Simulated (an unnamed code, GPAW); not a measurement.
# Sc2CO2 MXene under honeycomb ZnO, AB in an electric field, part 2 of 3

How does Sc2CO2 MXene under honeycomb ZnO, AB screen a perpendicular field?

GPAW 26.7.0 and the unnamed code; unnamed-code plane waves; layer without images along its normal, relaxation of atoms and in-plane cell, with D3(BJ) dispersion (the session's first sound run).

So far. Step 2 (Relaxation): The relaxation lowered the energy of the cell by 1.88 eV.

## (3) Plane waves, PBE

With the geometry fixed, the planar mean of the potential gives the vacuum level on each side.

This step: GPAW, PAW setups; slab in vacuum (GPAW 26.7.0).

The cell differs from the one that the last finished run ended in (c 39.299 → 25.417 Å).

Input file run.py:

```python
import json
import numpy as np
from ase import Atoms
from gpaw import GPAW, PW

slab = Atoms(
    ['O', 'Sc', 'C', 'Sc', 'O', 'O', 'Zn'],
    positions=[
        [0.00000, 1.85665, 9.00000],
        [1.60791, 0.92833, 9.75563],
        [0.00000, 0.00000, 11.43815],
        [0.00000, 1.85665, 13.00221],
        [1.60791, 0.92833, 13.87741],
        [0.00000, 0.00000, 16.41716],
        [1.60791, 0.92833, 16.14184]],
    cell=[[3.21581, 0.0, -0.0], [-1.60791, 2.78498, -0.0], [-0.0, -0.0, 25.4172]],
    pbc=[True, True, False])

slab.calc = GPAW(mode=PW(500), xc='PBE', kpts={'size': (12, 12, 1), 'gamma': True},
                 occupations={'name': 'fermi-dirac', 'width': 0.05}, nbands='140%',
                 convergence={'density': 1e-05}, maxiter=200,
                 poissonsolver={'dipolelayer': 'xy'},
                 symmetry={'tolerance': 1e-3}, txt='slab.txt')
result = {}
energy = slab.get_potential_energy()
fermi = slab.calc.get_fermi_level()
v = slab.calc.get_electrostatic_potential().mean((0, 1)) - fermi
n = slab.calc.get_pseudo_density().mean((0, 1))
L = slab.cell[2, 2]
z = np.arange(len(v)) * L / len(v)
low, high = slab.positions[:, 2].min(), slab.positions[:, 2].max()
below, above = np.interp([low - 6.8, high + 6.8], z, v)
slopes = [np.interp(x, z, np.gradient(v, z)) for x in (low - 6.8, high + 6.8)]
eps = np.array([[slab.calc.get_eigenvalues(k, s) for k in range(len(slab.calc.get_ibz_k_points()))]
                for s in range(slab.calc.get_number_of_spins())]) - fermi
top, bottom = eps[eps < 0].max(), eps[eps > 0].min()
dipole = slab.get_dipole_moment()[2]
print(f'energy {energy:.4f} eV, Fermi level {fermi:.4f} eV, dipole {dipole:.5f} e A')
print(f'potential 6.8 A off the faces, from the Fermi level: lower {below:.4f} eV, upper {above:.4f} eV')
print(f'slope of the potential there: lower {slopes[0]:.5f}, upper {slopes[1]:.5f} eV/A')
print(f'nearest levels on the mesh: {top:.4f} and {bottom:.4f} eV')
print('magnetic moment', round(slab.get_magnetic_moment(), 3))
result.update(energy=energy, fermi=fermi, dipole=dipole, below=below, above=above, slopes=slopes, edges=[top, bottom],
              z=z.tolist(), v=v.tolist(), n=n.tolist(), positions=slab.positions.tolist(),
              forces=slab.get_forces(apply_constraint=False).tolist(), moments=slab.get_magnetic_moments().tolist())
json.dump(result, open('result.json', 'w'))
```

Launch:

```console
OMP_NUM_THREADS=1 OPENBLAS_NUM_THREADS=1 python run.py
```

What it wrote:

```text
energy -45.5020 eV, Fermi level -2.1800 eV, dipole 0.00317 e A
potential 6.8 A off the faces, from the Fermi level: lower 6.5893 eV, upper 6.5174 eV
slope of the potential there: lower -0.00094, upper 0.00060 eV/A
nearest levels on the mesh: -0.0334 and 0.0400 eV
magnetic moment 0.0
```

This step gave:

```yaml
dipole_along_the_normal: 0.003166 e·Å
levels_nearest_the_fermi_level_on_the_mesh: -0.03341, 0.04003 eV from the Fermi level
upper_work_function: 6.517 eV
lower_work_function: 6.589 eV
```

The electrostatic potential energy of an electron (without an applied field's), less the Fermi level, planar mean oscillates, so the rows of the table below give means over windows of 2.5 Å about each position, cut where the curve ends. Its maxima inside the range that stand out by 2 % of the span (Å: eV): 10.8: -0.237, 12.0: -1.33, 13.6: -9.81, 14.8: 4.09. Its minima: 9.7: -14.4, 11.5: -8.00, 13.0: -14.5, 13.8: -10.9, 16.4: -17.2.

Electrostatic potential energy of an electron (without an applied field's), less the Fermi level, planar mean against z; means over each step:

```
z (Å)  electrostatic potential energy of an electron (without an applied field's), less the Fermi level, planar mean (eV)
  0.0                                                                                                                6.58
  2.5                                                                                                                6.59
  5.0                                                                                                                6.59
  7.5                                                                                                                5.29
 10.0                                                                                                               -7.79
 12.5                                                                                                               -7.92
 15.0                                                                                                               -2.52
 17.5                                                                                                                1.26
 20.0                                                                                                                6.51
 22.5                                                                                                                6.52
 25.0                                                                                                                6.52
```

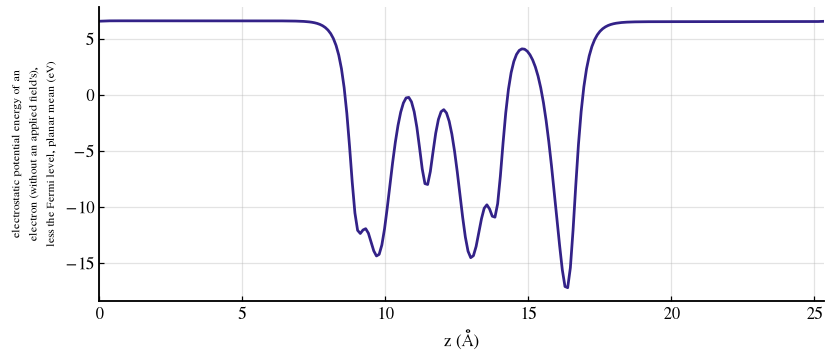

Electrostatic potential energy of an electron (without an applied field's), less the Fermi level, planar mean, plotted against z.

Table of pseudo valence density, planar mean by z:

```
z (Å)  pseudo valence density, planar mean (e/Å³)
    6                                      6.8e-5
    7                                     0.00180
    8                                      0.0578
    9                                       0.926
   10                                       0.974
   11                                       0.332
   12                                       0.314
   13                                        1.30
   14                                       0.789
   15                                      0.0901
   16                                        1.80
   17                                       0.337
   18                                      0.0105
   19                                      4.1e-4
   20                                      2.0e-5
```

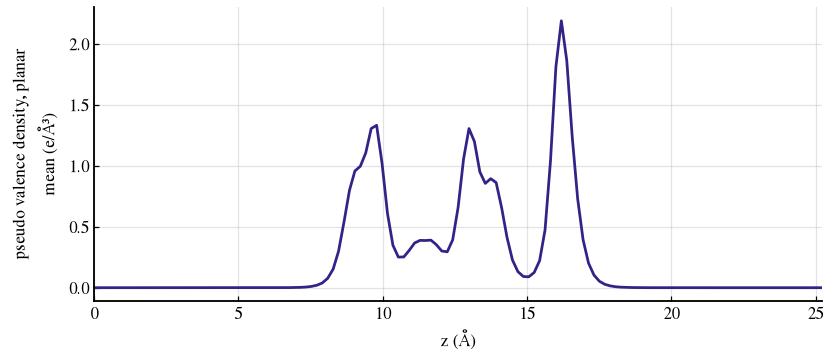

Pseudo valence density, planar mean against z.

Force by atom:

```
atom  x (eV/Å)  y (eV/Å)  z (eV/Å)   size
  O1     0.000     0.000     0.013  0.013
 Sc2     0.000     0.000    -0.071  0.071
  C3     0.000     0.000    -0.009  0.009
 Sc4     0.000     0.000    -0.014  0.014
  O5     0.000     0.000     0.107  0.107
  O6     0.000     0.000    -0.046  0.046
 Zn7     0.000     0.000     0.054  0.054
```

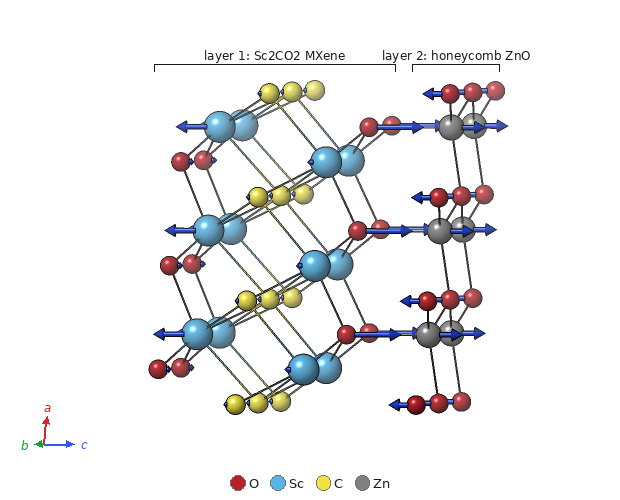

Force as arrows, the longest 0.107 eV/Å. Bonds to atoms that aren't drawn are left out. 3×2×1 cells are drawn. Some periodic images of atoms are drawn too.

The potential is flat to 9.4e-4 eV/Å where it is read, so the vacuum is wide enough. The geometry is the other program's minimum (found with a dispersion term); here the largest force on a free atom is 0.11 eV/Å.

## (4) Field on

A uniform field along the normal polarises the slab; the atoms stay fixed, so this is the electronic response alone.

run.py: that of step 3 with these lines changed.

```diff
@@ -4,2 +4,3 @@
 from gpaw import GPAW, PW
+from gpaw.external import ConstantElectricField
 
@@ -22,2 +23,3 @@
                  poissonsolver={'dipolelayer': 'xy'},
+                 external=ConstantElectricField(-0.2, [0, 0, 1]),
                  symmetry={'tolerance': 1e-3}, txt='slab.txt')
```

What it wrote:

```text
energy -45.5100 eV, Fermi level -2.2008 eV, dipole -0.08205 e A
potential 6.8 A off the faces, from the Fermi level: lower 5.7548 eV, upper 7.4132 eV
slope of the potential there: lower -0.00097, upper 0.00062 eV/A
nearest levels on the mesh: -0.0290 and 0.0391 eV
magnetic moment 0.0
```

Numbers from this step:

- dipole along the normal: -0.08205 e·Å
- levels nearest the Fermi level on the mesh: -0.02898, 0.03912 eV from the Fermi level
- potential below the slab, the applied field's own ramp left out: 5.755 eV from the Fermi level
- potential above the slab, the applied field's own ramp left out: 7.413 eV from the Fermi level

The electrostatic potential energy of an electron (without an applied field's), less the Fermi level, planar mean oscillates, so the rows of the table below give means over windows of 2 Å about each position, cut where the curve ends. Its maxima inside the range that stand out by 2 % of the span (Å: eV): 10.8: -0.611, 12.0: -1.47, 13.6: -9.65, 14.8: 4.49, 24.5: 7.41. Its minima: 9.7: -14.9, 11.5: -8.25, 13.0: -14.5, 13.8: -10.7, 16.4: -16.5.

The electrostatic potential energy of an electron (without an applied field's), less the Fermi level, planar mean by z; means over each step:

```
z (Å)  electrostatic potential energy of an electron (without an applied field's), less the Fermi level, planar mean (eV)
    0                                                                                                                5.91
    2                                                                                                                5.75
    4                                                                                                                5.75
    6                                                                                                                5.75
    8                                                                                                                2.30
   10                                                                                                               -8.78
   12                                                                                                               -6.08
   14                                                                                                               -4.82
   16                                                                                                               -5.23
   18                                                                                                                6.66
   20                                                                                                                7.41
   22                                                                                                                7.41
   24                                                                                                                7.41
```

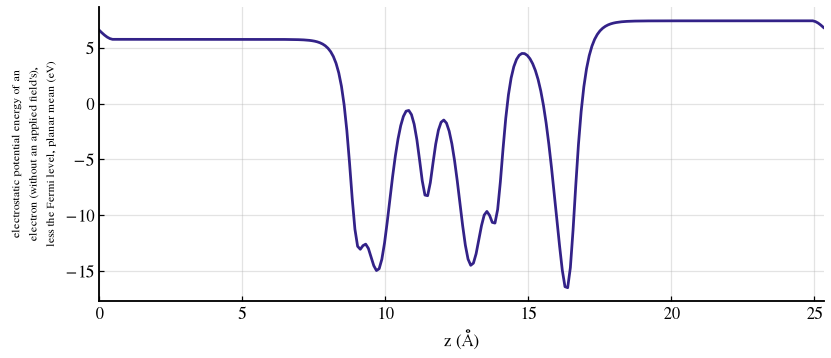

Electrostatic potential energy of an electron (without an applied field's), less the Fermi level, planar mean against z.

Force by atom:

```
atom  x (eV/Å)  y (eV/Å)  z (eV/Å)   size
  O1     0.000     0.000     0.085  0.085
 Sc2     0.000     0.000    -0.155  0.155
  C3     0.000     0.000     0.007  0.007
 Sc4     0.000     0.000    -0.023  0.023
  O5     0.000     0.000     0.110  0.110
  O6     0.000     0.000    -0.003  0.003
 Zn7     0.000     0.000     0.012  0.012
```

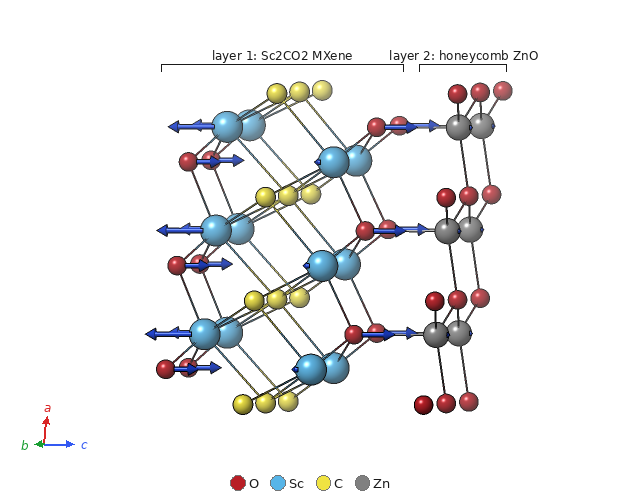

Force as arrows, the longest 0.155 eV/Å. Bonds to atoms that aren't drawn are left out. 3×2×1 cells are drawn. Some periodic images of atoms are drawn too.

The dipole is now -0.0821 e Å, against 0.0032 in the run without a field.

## (5) In a field

run.py: that of step 4 with these lines changed.

```diff
@@ -23,3 +23,3 @@
                  poissonsolver={'dipolelayer': 'xy'},
-                 external=ConstantElectricField(-0.2, [0, 0, 1]),
+                 external=ConstantElectricField(-0.1, [0, 0, 1]),
                  symmetry={'tolerance': 1e-3}, txt='slab.txt')
```

What it wrote:

```text
energy -45.5040 eV, Fermi level -2.1903 eV, dipole -0.03920 e A
potential 6.8 A off the faces, from the Fermi level: lower 6.1724 eV, upper 6.9650 eV
slope of the potential there: lower -0.00097, upper 0.00069 eV/A
nearest levels on the mesh: -0.0311 and 0.0395 eV
magnetic moment 0.0
```

Numbers from this step:

```
dipole along the normal                                         : -0.03920 e·Å
levels nearest the Fermi level on the mesh                      : -0.03107, 0.03946 eV from the Fermi level
potential below the slab, the applied field's own ramp left out : 6.172 eV from the Fermi level
potential above the slab, the applied field's own ramp left out : 6.965 eV from the Fermi level
```

The electrostatic potential energy of an electron (without an applied field's), less the Fermi level, planar mean oscillates, so the rows of the table below give means over windows of 2 Å about each position, cut where the curve ends. Its maxima inside the range that stand out by 2 % of the span (Å: eV): 10.8: -0.424, 12.0: -1.40, 13.6: -9.73, 14.8: 4.29. Its minima: 9.7: -14.7, 11.5: -8.12, 13.0: -14.5, 13.8: -10.8, 16.4: -16.8.

Table of electrostatic potential energy of an electron (without an applied field's), less the Fermi level, planar mean by z; means over each step:

```
z (Å)  electrostatic potential energy of an electron (without an applied field's), less the Fermi level, planar mean (eV)
    0                                                                                                                6.25
    2                                                                                                                6.17
    4                                                                                                                6.17
    6                                                                                                                6.16
    8                                                                                                                2.69
   10                                                                                                               -8.52
   12                                                                                                               -6.00
   14                                                                                                               -4.94
   16                                                                                                               -5.56
   18                                                                                                                6.22
   20                                                                                                                6.96
   22                                                                                                                6.96
   24                                                                                                                6.96
```

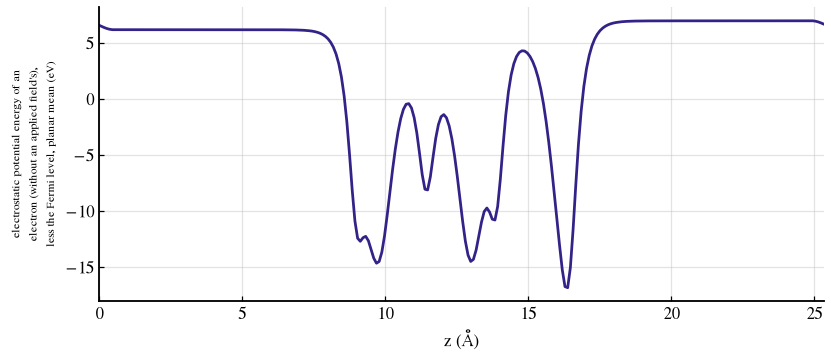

Electrostatic potential energy of an electron (without an applied field's), less the Fermi level, planar mean against z.

Force by atom:

```
atom  x (eV/Å)  y (eV/Å)  z (eV/Å)   size
  O1     0.000     0.000     0.049  0.049
 Sc2     0.000     0.000    -0.113  0.113
  C3     0.000     0.000    -0.001  0.001
 Sc4     0.000     0.000    -0.019  0.019
  O5     0.000     0.000     0.108  0.108
  O6     0.000     0.000    -0.025  0.025
 Zn7     0.000     0.000     0.032  0.032
```

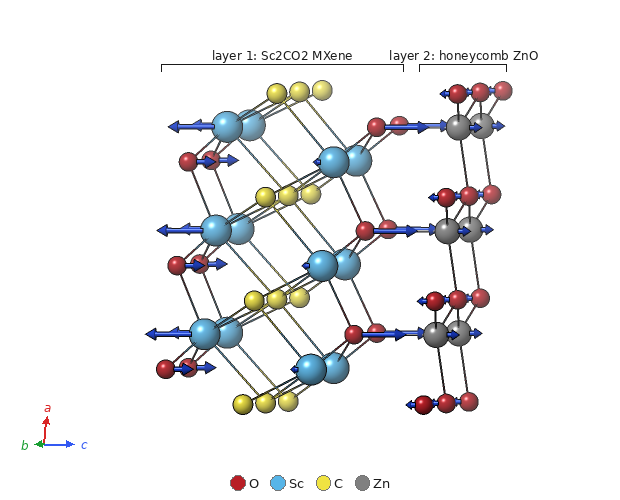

Force as arrows, the longest 0.113 eV/Å. Bonds to atoms that aren't drawn are left out. 3×2×1 cells are drawn. Some periodic images of atoms are drawn too.

The dipole is now -0.0392 e Å, against 0.0032 in the run without a field.

## (6) In a field

run.py: that of step 5 with these lines changed.

```diff
@@ -23,3 +23,3 @@
                  poissonsolver={'dipolelayer': 'xy'},
-                 external=ConstantElectricField(-0.1, [0, 0, 1]),
+                 external=ConstantElectricField(-0.05, [0, 0, 1]),
                  symmetry={'tolerance': 1e-3}, txt='slab.txt')
```

What it wrote:

```text
energy -45.5025 eV, Fermi level -2.1853 eV, dipole -0.01782 e A
potential 6.8 A off the faces, from the Fermi level: lower 6.3807 eV, upper 6.7414 eV
slope of the potential there: lower -0.00097, upper 0.00059 eV/A
nearest levels on the mesh: -0.0324 and 0.0398 eV
magnetic moment 0.0
```

The electrostatic potential energy of an electron (without an applied field's), less the Fermi level, planar mean oscillates, so the rows of the table below give means over windows of 2 Å about each position, cut where the curve ends. Its maxima inside the range that stand out by 2 % of the span (Å: eV): 10.8: -0.331, 12.0: -1.36, 13.6: -9.77, 14.8: 4.19. Its minima: 9.7: -14.5, 11.5: -8.06, 13.0: -14.5, 13.8: -10.9, 16.4: -17.0.

Electrostatic potential energy of an electron (without an applied field's), less the Fermi level, planar mean against z; means over each step:

```
z (Å)  electrostatic potential energy of an electron (without an applied field's), less the Fermi level, planar mean (eV)
    0                                                                                                                6.42
    2                                                                                                                6.38
    4                                                                                                                6.38
    6                                                                                                                6.37
    8                                                                                                                2.89
   10                                                                                                               -8.39
   12                                                                                                               -5.97
   14                                                                                                               -5.00
   16                                                                                                               -5.72
   18                                                                                                                6.00
   20                                                                                                                6.74
   22                                                                                                                6.74
   24                                                                                                                6.74
```

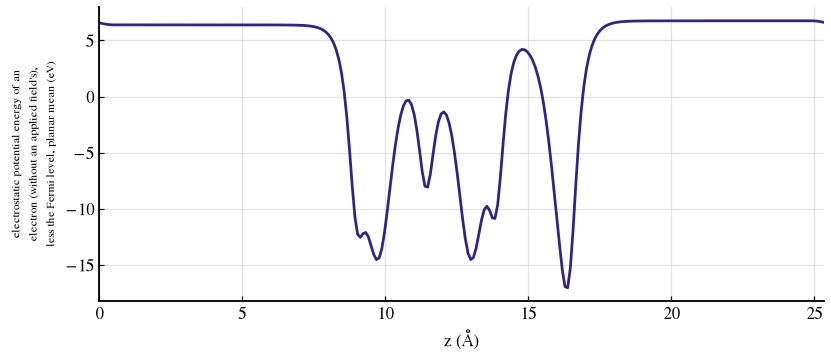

Electrostatic potential energy of an electron (without an applied field's), less the Fermi level, planar mean, plotted against z.

## (7) In a field

run.py: that of step 6 with these lines changed.

```diff
@@ -23,3 +23,3 @@
                  poissonsolver={'dipolelayer': 'xy'},
-                 external=ConstantElectricField(-0.05, [0, 0, 1]),
+                 external=ConstantElectricField(0.05, [0, 0, 1]),
                  symmetry={'tolerance': 1e-3}, txt='slab.txt')
```

What it wrote:

```text
energy -45.5029 eV, Fermi level -2.1753 eV, dipole 0.02508 e A
potential 6.8 A off the faces, from the Fermi level: lower 6.7995 eV, upper 6.2934 eV
slope of the potential there: lower -0.00096, upper 0.00058 eV/A
nearest levels on the mesh: -0.0344 and 0.0402 eV
magnetic moment 0.0
```

(Continued in part 3 of 3.)

[Logs are printed without paths, hosts, clocks, repeated set-up lines and the standing remarks that a program may print on its own settings, such as how far it seeks lower states.]

[Hosts, paths, dates, database ids (printed as entryN), source tags and the programs' standing remarks are cut or masked in the printed files.]
